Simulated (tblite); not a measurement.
Geometry relaxation of CH7NSi2 (part 1 of 2)

CH7NSi2, multiplicity 3, computed with GFN2-xTB geometry optimisation, gas phase (tblite 0.8.0).

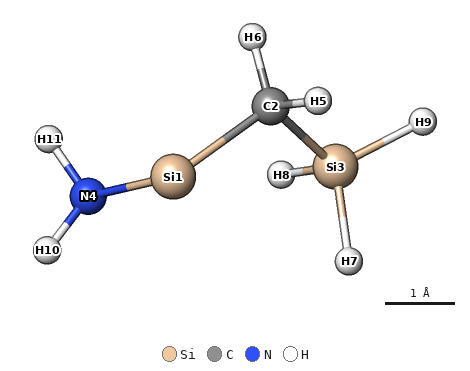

Fig. 1: The structure as given in the input (ball-and-stick view, seen at a tilt; atoms are numbered from 1 in the order of the input). Bond lengths as drawn: C–H 1.09 to 1.13 Å, C–Si 1.85 to 1.87 Å, H–N 1.04 to 1.06 Å, H–Si 1.47 to 1.49 Å and N–Si 1.80 Å.

## Input file
```
{"job": {"kind": "relax", "xc": "GFN2-xTB", "basis": "xTB"}, "charge": 0, "multiplicity": 3}
Si     1.133538    -0.912638     0.586030
C     -0.548014    -0.926290    -0.237039
Si    -1.503183     0.610116     0.149875
N      2.203859     0.387185    -0.045350
H     -1.098063    -1.776223     0.270401
H     -0.523587    -1.163412    -1.296429
H     -1.349746     0.832605     1.616319
H     -0.895148     1.781816    -0.506386
H     -2.919261     0.504587    -0.246634
H      2.996521     0.475378     0.653915
H      2.575497     0.182280    -0.995534
```

The first line tells a small driver script what to run in tblite; the rest is the geometry in Å.

Command:
```bash
OMP_NUM_THREADS=1 python <driver script> task.json out
```

## Log
```
step      E/eV     max force
  0    -325.01451    2.062
  1    -325.16718    0.695
  2    -325.19947    0.445
  3    -325.21226    0.404
  4    -325.23063    0.517
  5    -325.24292    0.361
  6    -325.25122    0.219
  7    -325.25624    0.255
  8    -325.26119    0.285
  9    -325.26613    0.233
 10    -325.27013    0.153
 11    -325.27241    0.107
 12    -325.27408    0.163
 13    -325.27627    0.187
 14    -325.27881    0.142
 15    -325.28097    0.117
 16    -325.28265    0.119
 17    -325.28429    0.143
 18    -325.28578    0.130
 19    -325.28689    0.095
 20    -325.28779    0.081
 21    -325.28886    0.094
 22    -325.29042    0.129
 23    -325.29235    0.143
 24    -325.29407    0.121
 25    -325.29551    0.126
 26    -325.29727    0.143
 27    -325.29932    0.155
 28    -325.30108    0.189
 29    -325.30290    0.106
 30    -325.30459    0.164
 31    -325.30622    0.194
 32    -325.30851    0.162
 33    -325.31038    0.253
 34    -325.31232    0.199
 35    -325.31355    0.129
 36    -325.31482    0.107
 37    -325.31764    0.139
 38    -325.32017    0.157
 39    -325.32227    0.125
 40    -325.32299    0.105
 41    -325.32323    0.067
 42    -325.32347    0.039
 43    -325.32373    0.068
 44    -325.32411    0.110
 45    -325.32460    0.114
 46    -325.32507    0.077
 47    -325.32540    0.035
 48    -325.32557    0.028
 49    -325.32563    0.028
 50    -325.32570    0.026
 51    -325.32581    0.025
 52    -325.32603    0.033
 53    -325.32616    0.038
 54    -325.32628    0.034
 55    -325.32637    0.030
 56    -325.32650    0.027
 57    -325.32661    0.023
 58    -325.32669    0.038
 59    -325.32673    0.028
 60    -325.32679    0.034
 61    -325.32690    0.034
 62    -325.32709    0.043
 63    -325.32727    0.045
 64    -325.32740    0.031
 65    -325.32747    0.017
 66    -325.32750    0.012
 67    -325.32752    0.014
 68    -325.32754    0.015
 69    -325.32758    0.015
 70    -325.32764    0.021
 71    -325.32771    0.022
 72    -325.32777    0.022
 73    -325.32781    0.019
 74    -325.32785    0.017
 75    -325.32791    0.024
 76    -325.32803    0.033
 77    -325.32818    0.033
 78    -325.32830    0.023
 79    -325.32835    0.019
 80    -325.32837    0.033
 81    -325.32840    0.018
 82    -325.32847    0.019
 83    -325.32869    0.020
 84    -325.32888    0.027
 85    -325.32908    0.034
 86    -325.32922    0.045
 87    -325.32935    0.035
 88    -325.32948    0.065
 89    -325.32961    0.043
 90    -325.32980    0.065
 91    -325.32990    0.030
 92    -325.32996    0.019
 93    -325.33000    0.015
 94    -325.33001    0.014
 95    -325.33003    0.010
 96    -325.33004    0.007
```

## Trajectory as extended XYZ (Å, eV, eV/Å), 25 frames, from step=0 to step=96
```
11
Properties=species:S:1:pos:R:3:forces:R:3 step=0 energy=-325.01451
Si    1.1335   -0.9126    0.5860    1.0410   0.4710  -0.2590
C    -0.5480   -0.9263   -0.2370   -0.9960  -1.7600   0.4020
Si   -1.5032    0.6101    0.1499   -0.3220   1.4060   0.5580
N     2.2039    0.3872   -0.0453    1.0030  -0.8440   0.8320
H    -1.0981   -1.7762    0.2704    0.4710   0.6520  -0.6520
H    -0.5236   -1.1634   -1.2964    0.1740  -0.0420  -0.0520
H    -1.3497    0.8326    1.6163   -0.2340  -0.1080  -0.3610
H    -0.8951    1.7818   -0.5064   -0.1110  -0.1870  -0.0250
H    -2.9193    0.5046   -0.2466    0.1370  -0.0040   0.0460
H     2.9965    0.4754    0.6539   -1.0550   0.1310  -1.4950
H     2.5755    0.1823   -0.9955   -0.1090   0.2850   1.0080
11
Properties=species:S:1:pos:R:3:forces:R:3 step=4 energy=-325.23063
Si    1.1612   -0.9149    0.5650   -0.2290  -0.4600   0.0590
C    -0.5799   -0.9546   -0.2200   -0.0520  -0.0740   0.0860
Si   -1.5095    0.6553    0.1716    0.0480  -0.1030  -0.1070
N     2.2175    0.3346   -0.0206    0.1760   0.1310   0.0010
H    -1.0996   -1.7899    0.2481   -0.0210  -0.0060  -0.1130
H    -0.5119   -1.1679   -1.2891    0.0060   0.0540   0.1180
H    -1.3734    0.8306    1.6103   -0.1400   0.0600   0.1770
H    -0.8963    1.7824   -0.5196    0.0220   0.0500  -0.0930
H    -2.9104    0.5102   -0.2414   -0.0060   0.0780   0.0240
H     2.9914    0.5071    0.5970    0.1280   0.2450   0.0590
H     2.5832    0.2025   -0.9520    0.0670   0.0250  -0.2100
11
Properties=species:S:1:pos:R:3:forces:R:3 step=8 energy=-325.26119
Si    1.1657   -0.9717    0.5554    0.2640   0.0860  -0.0620
C    -0.5928   -0.9655   -0.2031    0.1440   0.0400   0.0140
Si   -1.5022    0.6601    0.1739   -0.0040  -0.0200   0.0800
N     2.2360    0.3086   -0.0124   -0.0210  -0.1360  -0.0350
H    -1.1178   -1.8121    0.2267   -0.1010  -0.0370   0.0410
H    -0.5070   -1.1597   -1.2703   -0.0370   0.0600  -0.0630
H    -1.4121    0.8407    1.6283   -0.0700   0.0490  -0.0730
H    -0.8936    1.7868   -0.5407   -0.0040  -0.0970   0.0290
H    -2.9074    0.5283   -0.2353    0.0150   0.0570  -0.0020
H     3.0093    0.5638    0.5838   -0.1380   0.0250   0.0540
H     2.5942    0.2161   -0.9571   -0.0480  -0.0260   0.0160
11
Properties=species:S:1:pos:R:3:forces:R:3 step=12 energy=-325.27408
Si    1.2025   -1.0000    0.5429   -0.1150  -0.1100  -0.0330
C    -0.5772   -0.9725   -0.1906   -0.0280   0.0240  -0.0020
Si   -1.4982    0.6524    0.1835   -0.0040  -0.0240  -0.0070
N     2.2486    0.2832   -0.0167   -0.0490   0.0250  -0.0280
H    -1.1345   -1.8162    0.2196    0.1260   0.0650   0.0130
H    -0.5118   -1.1411   -1.2671    0.0200   0.0260   0.0370
H    -1.4444    0.8576    1.6302   -0.0070   0.0360   0.0310
H    -0.8915    1.7692   -0.5445    0.0400  -0.0540   0.0280
H    -2.9035    0.5484   -0.2333    0.0170  -0.0060  -0.0170
H     2.9889    0.5979    0.5908   -0.0730   0.0180  -0.0190
H     2.5935    0.2166   -0.9656    0.0730   0.0000  -0.0020
11
Properties=species:S:1:pos:R:3:forces:R:3 step=16 energy=-325.28265
Si    1.2117   -1.0408    0.5191    0.0740   0.0240  -0.0030
C    -0.5678   -0.9648   -0.1840   -0.0360  -0.0280  -0.0110
Si   -1.4988    0.6448    0.1958   -0.0070   0.0820   0.0250
N     2.2364    0.2636   -0.0293   -0.0150   0.0230  -0.0340
H    -1.1149   -1.8087    0.2244   -0.0200  -0.0970   0.0320
H    -0.5105   -1.1193   -1.2605   -0.0130  -0.0050  -0.0470
H    -1.4699    0.8811    1.6367    0.0190  -0.0010   0.0620
H    -0.8748    1.7394   -0.5380    0.0870   0.0780  -0.0240
H    -2.8960    0.5600   -0.2386   -0.0460  -0.0510  -0.0310
H     2.9433    0.6255    0.5904   -0.0640   0.0170   0.0410
H     2.6138    0.2145   -0.9669    0.0210  -0.0410  -0.0090
11
Properties=species:S:1:pos:R:3:forces:R:3 step=20 energy=-325.28779
Si    1.2214   -1.0567    0.5039   -0.0560   0.0320  -0.0290
C    -0.5701   -0.9653   -0.1816    0.0010  -0.0140   0.0300
Si   -1.4992    0.6540    0.2044    0.0430  -0.0350  -0.0240
N     2.2254    0.2613   -0.0435    0.0130   0.0160  -0.0040
H    -1.1039   -1.8193    0.2315   -0.0310   0.0110  -0.0500
H    -0.5142   -1.1098   -1.2625   -0.0560  -0.0190   0.0560
H    -1.4768    0.8928    1.6505    0.0130  -0.0140  -0.0480
H    -0.8482    1.7376   -0.5352   -0.0010   0.0050   0.0470
H    -2.8970    0.5545   -0.2471    0.0720  -0.0060   0.0160
H     2.9033    0.6422    0.5971   -0.0330   0.0450  -0.0070
H     2.6317    0.2041   -0.9684    0.0340  -0.0200   0.0110
11
Properties=species:S:1:pos:R:3:forces:R:3 step=24 energy=-325.29407
Si    1.2251   -1.0711    0.4690   -0.0010  -0.0590   0.0880
C    -0.5747   -0.9726   -0.1669   -0.0760  -0.0550  -0.0770
Si   -1.4822    0.6572    0.2124    0.0370  -0.0440   0.0040
N     2.2144    0.2566   -0.0664    0.0020   0.0270  -0.0190
H    -1.1073   -1.8374    0.2249   -0.0350   0.0710   0.0600
H    -0.5421   -1.1021   -1.2479   -0.0110  -0.0230  -0.0830
H    -1.4865    0.9062    1.6534    0.0340  -0.0090   0.0230
H    -0.8072    1.7363   -0.5135   -0.0220  -0.0160   0.0410
H    -2.8696    0.5464   -0.2541    0.0010   0.0280  -0.0230
H     2.8278    0.6942    0.6016    0.0090   0.0610  -0.0310
H     2.6748    0.1817   -0.9634    0.0620   0.0190   0.0170
11
Properties=species:S:1:pos:R:3:forces:R:3 step=28 energy=-325.30108
Si    1.2148   -1.0699    0.4655    0.0470   0.0990  -0.0960
C    -0.5924   -0.9904   -0.1804    0.1460   0.0480   0.0100
Si   -1.4589    0.6483    0.2160   -0.0820   0.0430   0.0250
N     2.2025    0.2677   -0.0867   -0.0790  -0.1660  -0.0470
H    -1.1295   -1.8358    0.2382   -0.0380  -0.0340   0.0140
H    -0.5752   -1.1177   -1.2620    0.0170  -0.0940  -0.0310
H    -1.4664    0.9022    1.6549    0.0200  -0.0470   0.0570
H    -0.7814    1.7412   -0.4769    0.0250   0.0170  -0.0330
H    -2.8406    0.5413   -0.2655   -0.0410   0.0630  -0.0130
H     2.7714    0.7442    0.5923    0.0200   0.0920   0.0540
H     2.7282    0.1644   -0.9463   -0.0360  -0.0220   0.0600
11
Properties=species:S:1:pos:R:3:forces:R:3 step=32 energy=-325.30851
Si    1.2215   -1.0862    0.4285   -0.0220  -0.0890   0.0510
C    -0.5897   -0.9983   -0.1829   -0.1410  -0.0150  -0.0040
Si   -1.4492    0.6496    0.2311    0.0490  -0.0180  -0.0500
N     2.1947    0.2508   -0.1067    0.0930   0.1210   0.0540
H    -1.1389   -1.8380    0.2475    0.0920   0.0830  -0.0330
H    -0.5997   -1.1361   -1.2669    0.0140  -0.0310   0.0700
H    -1.4651    0.9026    1.6740    0.0120  -0.0790  -0.0240
H    -0.7391    1.7345   -0.4503   -0.0220  -0.0130   0.0050
H    -2.8210    0.5566   -0.2811   -0.0320   0.0760   0.0190
H     2.6770    0.8178    0.5758   -0.0740  -0.0080  -0.0240
H     2.7818    0.1421   -0.9199    0.0310  -0.0270  -0.0630
11
Properties=species:S:1:pos:R:3:forces:R:3 step=36 energy=-325.31482
Si    1.2178   -1.0927    0.4045    0.0030   0.0190   0.0310
C    -0.6035   -1.0079   -0.1946    0.0250  -0.0070   0.0290
Si   -1.4318    0.6463    0.2355   -0.0110   0.0120  -0.0450
N     2.1950    0.2479   -0.1236    0.0000   0.0040  -0.0110
H    -1.1507   -1.8299    0.2600    0.0300  -0.0510   0.0410
H    -0.6287   -1.1764   -1.2718    0.0040   0.0390   0.0070
H    -1.4450    0.8755    1.6844   -0.0050  -0.0910  -0.0550
H    -0.7040    1.7341   -0.4155    0.0090   0.0240  -0.0290
H    -2.8005    0.5867   -0.2931   -0.0230   0.0810   0.0440
H     2.5797    0.8954    0.5495   -0.0400  -0.0490  -0.0380
H     2.8441    0.1164   -0.8860    0.0080   0.0200   0.0270
11
Properties=species:S:1:pos:R:3:forces:R:3 step=40 energy=-325.32299
Si    1.2146   -1.0860    0.4095   -0.0320   0.0210  -0.0060
C    -0.6079   -1.0132   -0.1991    0.0400  -0.0460   0.0030
Si   -1.4292    0.6485    0.2155    0.0180  -0.0260   0.0160
N     2.1960    0.2417   -0.1346    0.0190   0.0600  -0.0030
H    -1.1403   -1.8299    0.2842   -0.0140  -0.0080  -0.0090
H    -0.6361   -1.2086   -1.2713    0.0050   0.0280   0.0090
H    -1.4240    0.8003    1.6714   -0.0170   0.0070   0.0200
H    -0.6900    1.7442   -0.4105    0.0140  -0.0040  -0.0200
H    -2.8106    0.6583   -0.2815    0.0030   0.0180  -0.0010
H     2.5158    0.9358    0.5272   -0.0080  -0.0640  -0.0820
H     2.8842    0.1043   -0.8617   -0.0280   0.0140   0.0730
11
Properties=species:S:1:pos:R:3:forces:R:3 step=44 energy=-325.32411
Si    1.2118   -1.0850    0.4058    0.0250   0.0160   0.0110
C    -0.6082   -1.0191   -0.1987   -0.0050   0.0200   0.0010
Si   -1.4230    0.6454    0.2192   -0.0120   0.0130   0.0060
N     2.1900    0.2458   -0.1415    0.0220   0.0640   0.0270
H    -1.1442   -1.8333    0.2836   -0.0040  -0.0280  -0.0090
H    -0.6400   -1.2063   -1.2717    0.0070   0.0010  -0.0030
H    -1.4257    0.8028    1.6754   -0.0080  -0.0050   0.0010
H    -0.6823    1.7416   -0.4074    0.0060  -0.0270  -0.0050
H    -2.8037    0.6596   -0.2835    0.0190   0.0170   0.0080
H     2.5051    0.9427    0.5204   -0.0280  -0.0720  -0.0780
H     2.8926    0.1011   -0.8524   -0.0230   0.0010   0.0410
```

Cost: the GFN2-xTB geometry optimisation behind this (11 atoms in its input) took 1.6 s of wall time on one thread of Arm Neoverse V1. The host was shared with other jobs.
